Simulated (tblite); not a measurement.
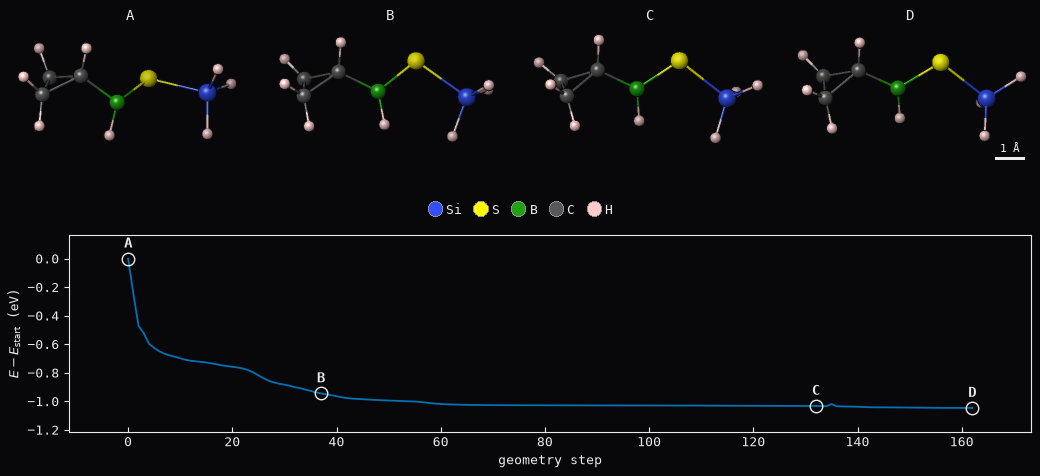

Frames of a relaxation of C₃H₈BSSi (multiplicity 2), marked on the history of the run. Style: ball-and-stick. Shown at a tilt.

The calculation used tblite 0.8.0, GFN2-xTB geometry optimisation, gas phase. 

> Describe the path.

The energy falls by 1.046 eV in 162 geometry steps. The largest move after the best rigid fit is that of the S atom, 1.65 Å. Largest moves by element: S 1.65 Å, H 1.22 Å, B 0.54 Å, C 0.31 Å, Si 0.28 Å. Some distances before and after: B–S 1.894 → 1.775 Å, B–C 1.613 → 1.549 Å, C–C 1.528 → 1.477 Å, C–C 1.492 → 1.448 Å. Among the angles between lasting bonds that change: C–C–H 111.1° → 129.1°, B–C–C 110.1° → 122.0°, C–C–H 120.7° → 131.4°. Among other motions, torsion angles change about S–Si by about 105°. From step 0 to 37: the S atom moves most (0.91 Å), energy −0.945 eV. From step 37 to 132: an H atom moves most (0.67 Å), energy −0.088 eV. From step 132 to 162: H atoms move most (0.66 Å), energy −0.014 eV.

```
step  E − E(0), eV
   0        0.0000
   1       -0.2435
   2       -0.4709
   3       -0.5226
   4       -0.5962
   5       -0.6257
   6       -0.6496
   7       -0.6666
   8       -0.6782
   9       -0.6877
  10       -0.6987
  18       -0.7477
  26       -0.8379
  34       -0.9176
  42       -0.9774
  50       -0.9941
  58       -1.0123
  66       -1.0254
  74       -1.0272
  82       -1.0283
  90       -1.0287
  98       -1.0290
 106       -1.0294
 114       -1.0304
 122       -1.0312
 130       -1.0317
 138       -1.0365
 146       -1.0425
 154       -1.0446
 162       -1.0463
```

Timing: the GFN2-xTB geometry optimisation behind this (14 atoms in its input) needed 1.9 s of wall time on one thread of Intel Xeon at 2.7 GHz, with a peak memory of 0.18 GiB. The host was shared, so the time is rough.
